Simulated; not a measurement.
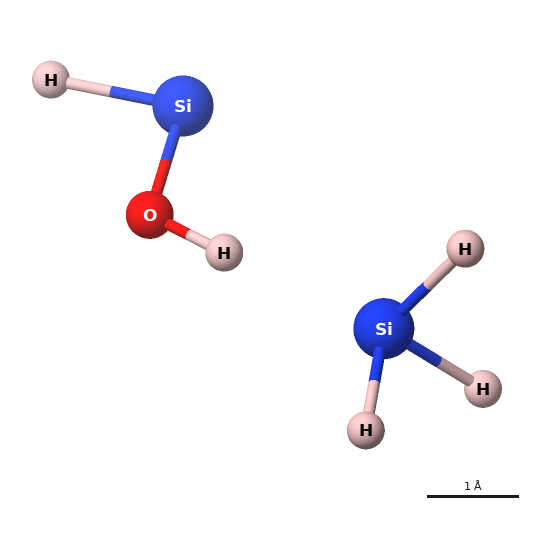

(Drawn from a calculation with the program.)

Ball-and-stick drawing of a structure. Every bond is drawn as one stick, whatever its order.

State: charge −1, singlet.

What does the picture show?

Formula H5OSi2(-). Judged by distances it falls into 2 fragments: H2OSi, SiH3. Coordination: 1 O bent; 1 Si bent; 1 Si trigonal pyramidal.

Cost: a run of the PBE0-D4/def2-TZVPD calculation behind this (8 atoms in its input) took 62 s of wall time on 2 threads of Intel Xeon Platinum 8259CL. The host was shared, and the program was a development build.
